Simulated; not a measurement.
**Geometry relaxation, with input and output: GeH₄**

System: GeH₄.
Method: BLYP/pcseg-2, RKS.

The geometry comes from this level: PBE0-D4/def2-TZVP. Figures and captions count atoms from 1; the log counts them from 0 in places.

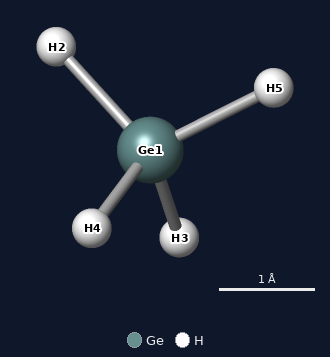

The starting structure (ball-and-stick view, seen at a tilt; atoms are numbered from 1 in the order of the input). Sticks mark near contacts.

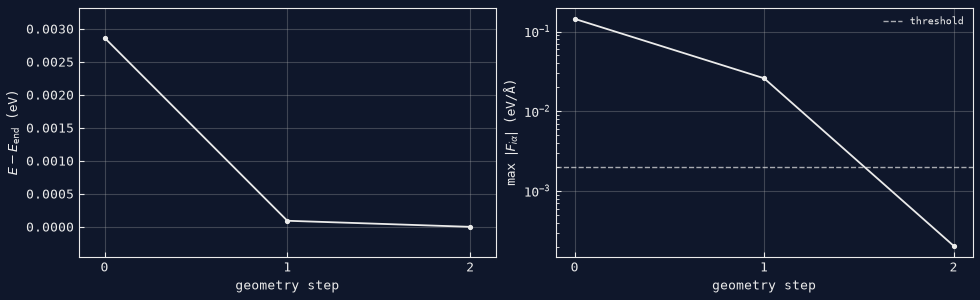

Progress of the relaxation, step by step (the first geometry is step 0 here and step 1 in the log). Over 2 geometry steps the energy falls by 0.003 eV. The largest force component goes from 0.14 to 0.0002 eV/Å. The largest moves after the best rigid fit, 0.009 Å, are those of H2, H3, H4 and H5. Ge stays in place. Among the contacts that change: Ge1–H2 1.534 → 1.543 Å. (Atoms are counted from 1 in the order of the input.)

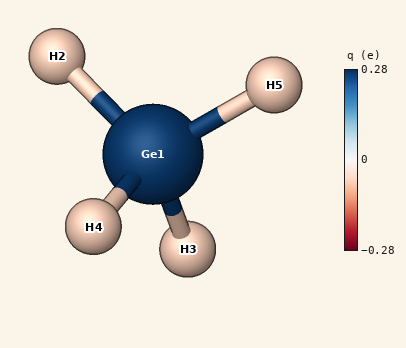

Mulliken charges, as the colour of each atom (ball-and-stick view, seen at a tilt; atoms are numbered from 1 in the order of the input). By element: Ge +0.27 and H −0.07 e.

These pictures come from the run below.

## Input
```yaml
crystal:
  periodic: [false, false, false]
  atoms:
    - {symbol: Ge, position_ang: [0.000100, 0.000100, -0.000000]}
    - {symbol: H, position_ang: [1.148100, -0.756300, 0.680600]}
    - {symbol: H, position_ang: [-1.238800, -0.030000, 0.904200]}
    - {symbol: H, position_ang: [-0.329200, -0.669100, -1.340600]}
    - {symbol: H, position_ang: [0.419800, 1.455400, -0.244100]}
basis:
  gaussian: {orbitals: pcseg-2, fitting: {mean_field: def2-universal-jkfit}}
hamiltonian: {xc: {name: BLYP}}
accuracy: medium
relax: {f_tol: 0.002}
```

Command:
```bash
dft run run.yaml --threads 1 --pin off --max-ram 3480MiB --events-out events.jsonl --progress --plain --runs-dir runs
```

## The program's output
```
The last accepted step is kept in runs//last_step.txt (removed where the run ends without a failure and the disk answers)
Functional definition: BLYP
  name "BLYP"
  parameter beta = 0.0042
  parameter a = 0.04918
  parameter b = 0.132
  parameter c = 0.2533
  parameter d = 0.349
  exchange = b88_x(beta = beta)
  correlation = lyp_c(a = a, b = b, c = c, d = d)
338 factors; integrals over basis functions are off by at most 1.3e0 eV
mean field evaluation 1: about -56584.5412 eV, gradient 2.3e1 eV
mean field evaluation 2: about -56585.3537 eV, gradient 1.6e1 eV
mean field evaluation 4: about -56585.6539 eV, gradient 4.6e-1 eV
mean field evaluation 8: about -56585.6536 eV, gradient 1.1e-4 eV
mean field -56585.65359604 eV, -2079.4844145210 hartree, gradient 7.8e-5 eV, S^2 0.000000; 0 other end points of the search recorded, 0 dependent functions left out
the calculation of the forces begins
reference -56585.65392495 eV, -2079.4844266080 hartree; 18, 18 occupied and 81, 81 virtual orbitals, 338 factors
relax step   1: F+E_penalty+E_count = -56585.65359604 eV  Δ(F+E_penalty+E_count) = +0.000e0 eV  max|allowed force component| = 1.442e-1 eV/Å  Δτ_max = 0.0000 Å  (19 SCF iters, accepted)
these checks for a lower state are left out or cut short: starts, cluster_reference, orbital_swaps, neighbouring_geometries, increment
338 factors; integrals over basis functions are off by at most 1.3e0 eV
mean field evaluation 16: about -56585.6564 eV, gradient 1.4e-5 eV
mean field -56585.65636851 eV, -2079.4845164072 hartree, gradient 1.4e-5 eV, S^2 0.000000; 0 other end points of the search recorded, 0 dependent functions left out
the calculation of the forces begins
reference -56585.65669792 eV, -2079.4845285127 hartree; 18, 18 occupied and 81, 81 virtual orbitals, 338 factors
relax step   2: F+E_penalty+E_count = -56585.65636851 eV  Δ(F+E_penalty+E_count) = -2.772e-3 eV  max|allowed force component| = 2.589e-2 eV/Å  Δτ_max = 0.0079 Å  (21 SCF iters, accepted)
these checks for a lower state are left out or cut short: starts, cluster_reference, orbital_swaps, neighbouring_geometries, increment
338 factors; integrals over basis functions are off by at most 1.3e0 eV
mean field -56585.65646085 eV, -2079.4845198006 hartree, gradient 2.2e-5 eV, S^2 0.000000; 0 other end points of the search recorded, 0 dependent functions left out
the calculation of the forces begins
reference -56585.65679037 eV, -2079.4845319102 hartree; 18, 18 occupied and 81, 81 virtual orbitals, 338 factors
relax step   3: F+E_penalty+E_count = -56585.65646085 eV  Δ(F+E_penalty+E_count) = -9.234e-5 eV  max|allowed force component| = 2.047e-4 eV/Å  Δτ_max = 0.0018 Å  (16 SCF iters, accepted)
338 factors; integrals over basis functions are off by at most 1.3e0 eV
mean field -56585.65646085 eV, -2079.4845198006 hartree, gradient 2.2e-5 eV, S^2 0.000000; 1 other end points of the search recorded, 0 dependent functions left out
the calculation of the forces begins
reference -56585.65679037 eV, -2079.4845319102 hartree; 18, 18 occupied and 81, 81 virtual orbitals, 338 factors
Total energy: -56585.65679037 eV, -2079.4845319102 hartree
Atom 0 at     0.000015     0.000037     0.000013 Å, force    -0.000038    -0.000040     0.000014 eV/Å
Atom 1 at     1.155235    -0.760837     0.684761 Å, force     0.000181     0.000046     0.000038 eV/Å
Atom 2 at    -1.246468    -0.030130     0.909792 Å, force    -0.000205     0.000053     0.000147 eV/Å
Atom 3 at    -0.331185    -0.673124    -1.348876 Å, force     0.000003     0.000014    -0.000188 eV/Å
Atom 4 at     0.422403     1.464154    -0.245591 Å, force     0.000058    -0.000073    -0.000010 eV/Å
Dipole moment:     0.000012     0.000014    -0.000006 e Å
```

## Trajectory as extended XYZ (Å, eV, eV/Å), 3 frames, from step=1 to step=3
```
5
Properties=species:S:1:pos:R:3:forces:R:3 step=1 energy=-56585.65360
Ge    0.0001    0.0001    0.0000   -0.0010   0.0005  -0.0007
H     1.1481   -0.7563    0.6806    0.1159  -0.0755   0.0683
H    -1.2388   -0.0300    0.9042   -0.1244  -0.0027   0.0908
H    -0.3292   -0.6691   -1.3406   -0.0326  -0.0664  -0.1342
H     0.4198    1.4554   -0.2441    0.0420   0.1442  -0.0243
5
Properties=species:S:1:pos:R:3:forces:R:3 step=2 energy=-56585.65637
Ge    0.0000    0.0000    0.0000    0.0000   0.0004  -0.0003
H     1.1540   -0.7599    0.6840    0.0204  -0.0137   0.0122
H    -1.2451   -0.0301    0.9088   -0.0219  -0.0006   0.0160
H    -0.3308   -0.6723   -1.3474   -0.0059  -0.0120  -0.0236
H     0.4220    1.4625   -0.2453    0.0074   0.0259  -0.0043
5
Properties=species:S:1:pos:R:3:forces:R:3 step=3 energy=-56585.65646
Ge    0.0000    0.0000    0.0000    0.0000   0.0000   0.0000
H     1.1552   -0.7608    0.6848    0.0002   0.0000   0.0000
H    -1.2465   -0.0301    0.9098   -0.0002   0.0001   0.0001
H    -0.3312   -0.6731   -1.3489    0.0000   0.0000  -0.0002
H     0.4224    1.4642   -0.2456    0.0001  -0.0001   0.0000
```

## Summary

| quantity | value |
| --- | --- |
| outcome | converged |
| total energy | −2079.484532 hartree |
| basis functions | 99 |
| largest force | 0.000 eV/Å |
| SCF solution under orbital rotations | stable |
| dipole moment | 0.00 D |
| hardware | 1 thread of Intel Xeon (Granite Rapids), 16 GiB of memory available, shared host |
| wall time | 2.1 s |
| peak memory | 0.11 GiB |
